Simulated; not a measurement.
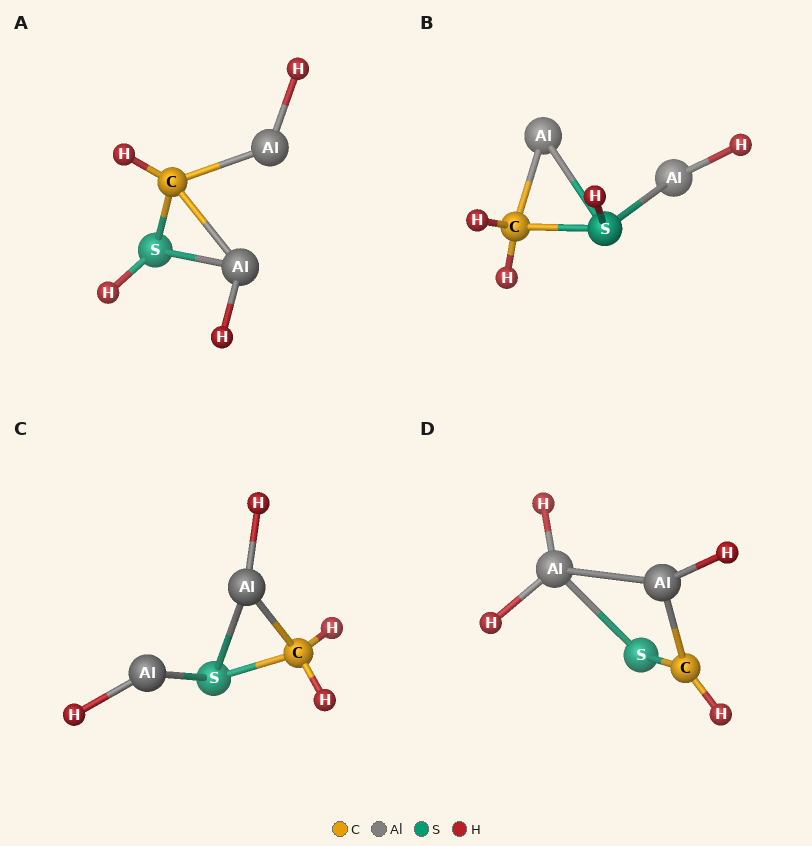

4 stationary structures of one formula. Geometries: PBE0-D4/def2-TZVP. Electronic energies: RHF-CCSD(T) (frozen core)/def2-TZVPP, without zero-point energy. No frequency run is at hand to confirm each as a minimum. Each is one conformer, not always the lowest.

Which is lowest in energy, and by how much?

C is lowest (C1); D lies 139.9 kJ/mol above it (C1), A lies 157.9 kJ/mol above it (C1), B lies 177.6 kJ/mol above it (C1).

Cost: 4 timed runs behind this (CCSD(T)/def2-TZVPP; inputs of 8 atoms) took 44 to 51 s of wall time each, on 2 threads of Intel Xeon Platinum 8259CL. The hosts were shared, so the times are rough. The program was a development build.
